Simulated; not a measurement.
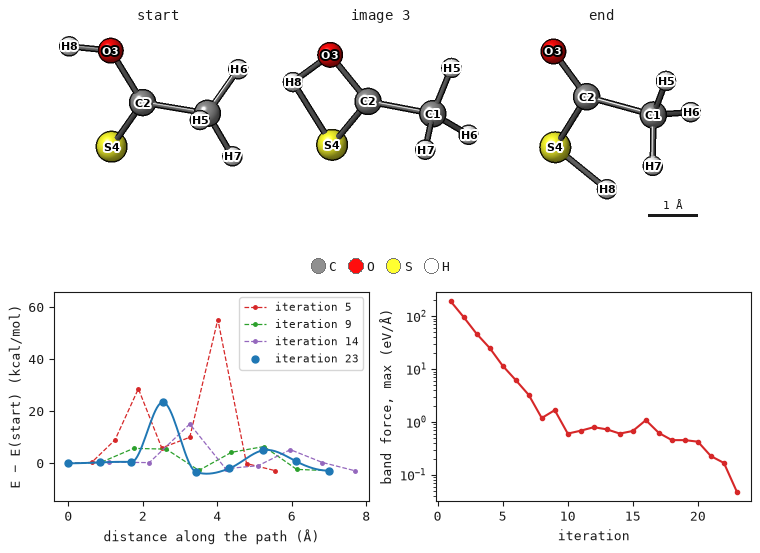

A nudged-elastic-band calculation for C$_{2}$H$_{4}$OS. Images are numbered from 0 (start) to 8 (end). The plot follows the band through its iterations. The picture is a ball-and-stick view, seen from a free direction.

Method: RKS revPBE-D4/def2-SVPD. Settings: 7 movable images; climbing image; force threshold 0.05 eV/Å; iteration limit 60; starting path through a guess of the saddle point.

### How did the profile develop, and is the result final?

The run is converged, with reservations. The band converged in 23 iterations. The largest component of the band force went from 190 to 0.047 eV/Å. The climbing image converged on the top of the path. Its vibrational analysis gives one imaginary mode (1517i cm⁻¹), as a transition state must have. The first iteration put the highest image at 1300.8 kcal/mol. The energy climbs by 23.5 kcal/mol to image 3 and then falls by 26.3 kcal/mol, so the end point sits at −2.8 kcal/mol. Image 4 lies below both ends, at −3.3 kcal/mol, which points to an intermediate minimum that so few images don't resolve. The profile has 2 maxima (images 3, 6) with a dip at image 4 (−3.3 kcal/mol), so the process runs in steps.

Wall times: revPBE-D4/def2-SVPD vibrational analysis, 40 s; revPBE-D4/def2-SVPD path search (8 atoms), 3.6 min. They ran on 2 threads of Intel Xeon Platinum 8375C (Ice Lake). This isn't a like-for-like benchmark. The hosts were shared, so the times are rough. The program was a development build.
